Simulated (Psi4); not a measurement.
# CH4BCl (SMILES CBCl) at HF/cc-pwCVTZ (density fitting, sweep point 5)

What is the energy change on altering one bond length of CH4BCl at HF/cc-pwCVTZ (density fitting, sweep point 5)? Input form: a Python script.

Program for the calculation: Psi4 1.11.

### 1 The molecule

CH4BCl: 7 atoms, total charge 0, spin state singlet. SMILES: `CBCl`. The coordinates come from a PBE0-D4/def2-TZVP relaxation.

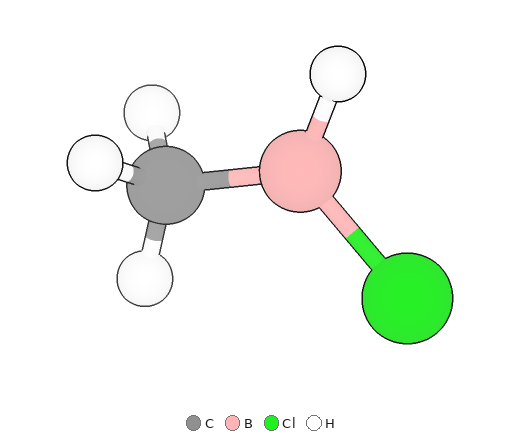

The structure, seen from a chosen angle (carbon grey, boron pink, chlorine green, hydrogen white).

### 2 The energy at HF/cc-pwCVTZ (density fitting, sweep point 5)

job.py

```python
import psi4

psi4.set_memory('1600 MB')
psi4.set_num_threads(1)
psi4.core.set_output_file('output.dat', False)

m = psi4.geometry("""
0 1
C     -0.618500     0.323300    -0.126800
B      0.777600    -0.313900     0.078200
Cl     0.975400    -1.856900     0.880400
H     -1.454000    -0.274000     0.237800
H     -0.767500     0.541800    -1.191000
H     -0.637600     1.302900     0.367500
H      1.785800     0.208800    -0.291700
symmetry c1
""")

options = {'basis': 'cc-pwCVTZ', 'puream': True, 'scf_type': 'df'}
psi4.set_options(options)

e_tot, wfn = psi4.energy('hf', return_wfn=True)
print('E =', round(e_tot, 9))
for k, v in sorted(psi4.core.scalar_variables().items()):
    print(f'{k:45s} {v:18.10f}')
```

Started as:

```sh
python job.py
```

output.dat:

```text
[...]
  Running in c1 symmetry.
[...]
  Nuclear repulsion =   83.586605246214631
[...]
  Multiplicity = 1
[...]
  Nalpha       = 16
  Nbeta        = 16
[...]
    Number of basis functions: 201
[...]
   @DF-RHF iter   1:  -524.38281233761109   -5.50419e-01   1.98197e-03 DIIS/ADIIS
[...]
   @DF-RHF iter   8:  -524.46703901921433   -8.08078e-08   3.32353e-07 DIIS
[...]
    Orbital Energies [Eh]
    ---------------------
    Doubly Occupied:
       1A   -104.827397     2A    -11.209530     3A    -10.554503
       4A     -8.020878     5A     -8.020131     6A     -8.019827
       7A     -7.652584     8A     -1.108170     9A     -0.963355
      10A     -0.674099    11A     -0.593649    12A     -0.562297
      13A     -0.531817    14A     -0.504330    15A     -0.474692
      16A     -0.431609
[...]
  @DF-RHF Final Energy:  -524.46703901921433
   => Energetics <=
    Nuclear Repulsion Energy =             83.5866052462146314
    One-Electron Energy =                -887.8095310912318610
    Two-Electron Energy =                 279.7558868258029179
    Total Energy =                       -524.4670390192143259
[...]
 Multipole Moments:
 ------------------------------------------------------------------------------------
     Multipole            Electronic (a.u.)      Nuclear  (a.u.)        Total (a.u.)
 ------------------------------------------------------------------------------------
 L = 1.  Multiply by 2.5417464519 to convert [e a0] to [Debye]
 Dipole X            :          3.4251762           -3.6769327           -0.2517565
 Dipole Y            :         -5.0840064            5.5696804            0.4856739
 Dipole Z            :          2.3578993           -2.5899779           -0.2320786
 Magnitude           :                                                    0.5942399
[...]
```

The script printed:

```text
E = -524.467039019
CURRENT ENERGY                                   -524.4670390192
CURRENT REFERENCE ENERGY                         -524.4670390192
DD SOLVATION ENERGY                                 0.0000000000
HF KINETIC ENERGY                                 524.4530626485
HF POTENTIAL ENERGY                             -1048.9201016677
HF TOTAL ENERGY                                  -524.4670390192
HF VIRIAL RATIO                                     2.0000266494
NUCLEAR REPULSION ENERGY                           83.5866052462
ONE-ELECTRON ENERGY                              -887.8095310912
PCM POLARIZATION ENERGY                             0.0000000000
PE ENERGY                                           0.0000000000
SCF ITERATION ENERGY                             -524.4670390192
SCF ITERATIONS                                      8.0000000000
SCF TOTAL ENERGY                                 -524.4670390192
TWO-ELECTRON ENERGY                               279.7558868258
```

Run time: 6.6 s. Hardware: 1 thread of AMD EPYC 7R43 (Zen 3), shared host; peak memory 0.39 GiB.

### 3 The distorted shape at the same level

ch4bcl.py

```python
import psi4

psi4.set_memory('1600 MB')
psi4.set_num_threads(1)
psi4.core.set_output_file('run.log', False)

mol = psi4.geometry("""
0 1
C     -0.588698     0.279597     0.086056
B      0.807402    -0.357603     0.291056
Cl     1.005202    -1.900603     1.093256
H     -1.424198    -0.317703     0.450656
H     -0.767500     0.541800    -1.191000
H     -0.607798     1.259197     0.580356
H      1.815602     0.165097    -0.078844
symmetry c1
""")

psi4.set_options({
    'reference': 'rhf',
    'puream': True,
    'scf_type': 'df',
})

e_tot, wfn = psi4.energy('scf/cc-pwCVTZ', return_wfn=True)
print(f'scf/cc-pwCVTZ energy: {e_tot:.10f} Eh')
```

Started as:

```sh
python ch4bcl.py
```

run.log:

```text
[...]
  Running in c1 symmetry.
[...]
  Nuclear repulsion =   82.843254642682624
[...]
  Multiplicity = 1
[...]
  Nalpha       = 16
  Nbeta        = 16
[...]
    Number of basis functions: 201
[...]
   @DF-RHF iter   1:  -524.35914685019281   -6.32269e-01   1.92599e-03 DIIS/ADIIS
[...]
   @DF-RHF iter   8:  -524.44480736002845   -8.40596e-08   3.56846e-07 DIIS
[...]
    Orbital Energies [Eh]
    ---------------------
    Doubly Occupied:
       1A   -104.828805     2A    -11.234152     3A    -10.555885
       4A     -8.022260     5A     -8.021506     6A     -8.021207
       7A     -7.654293     8A     -1.109373     9A     -0.948245
      10A     -0.673865    11A     -0.592494    12A     -0.539153
      13A     -0.532397    14A     -0.494375    15A     -0.472523
      16A     -0.432889
[...]
  @DF-RHF Final Energy:  -524.44480736002845
   => Energetics <=
    Nuclear Repulsion Energy =             82.8432546426826235
    One-Electron Energy =                -886.3092772676355935
    Two-Electron Energy =                 279.0212152649245922
    Total Energy =                       -524.4448073600283351
[...]
 Multipole Moments:
 ------------------------------------------------------------------------------------
     Multipole            Electronic (a.u.)      Nuclear  (a.u.)        Total (a.u.)
 ------------------------------------------------------------------------------------
 L = 1.  Multiply by 2.5417464519 to convert [e a0] to [Debye]
 Dipole X            :          3.4575695           -3.7039602           -0.2463906
 Dipole Y            :         -5.1394258            5.6093147            0.4698889
 Dipole Z            :          2.6179957           -2.7830173           -0.1650216
 Magnitude           :                                                    0.5556402
[...]
```

Standard output:

```text
scf/cc-pwCVTZ energy: -524.4448073600 Eh
```

Wall time 6.9 s (1 thread of AMD EPYC 7R43 (Zen 3), shared host); peak memory 0.4 GiB.

### 4 Results

At HF/cc-pwCVTZ (density fitting, sweep point 5):

| quantity | value |
| --- | --- |
| first shape: total energy | -524.46704 Eh |
| first shape: dipole moment | 1.51 D |
| first shape: HOMO energy | -11.74 eV |
| first shape: LUMO energy | 2.52 eV |
| first shape: HOMO–LUMO gap | 14.27 eV |
| distorted shape: total energy | -524.44481 Eh |
| distorted shape: dipole moment | 1.41 D |
| distorted shape: HOMO energy | -11.78 eV |
| distorted shape: LUMO energy | 2.41 eV |
| distorted shape: HOMO–LUMO gap | 14.19 eV |
| energy change with the C1–H5 bond stretched from 1.097 to 1.316 Å | 0.605 eV |

What this shows: With the C1–H5 bond stretched from 1.097 to 1.316 Å the energy rises by 0.60 eV (14.0 kcal/mol). The first shape isn't relaxed at this level, so the change isn't measured from a minimum.
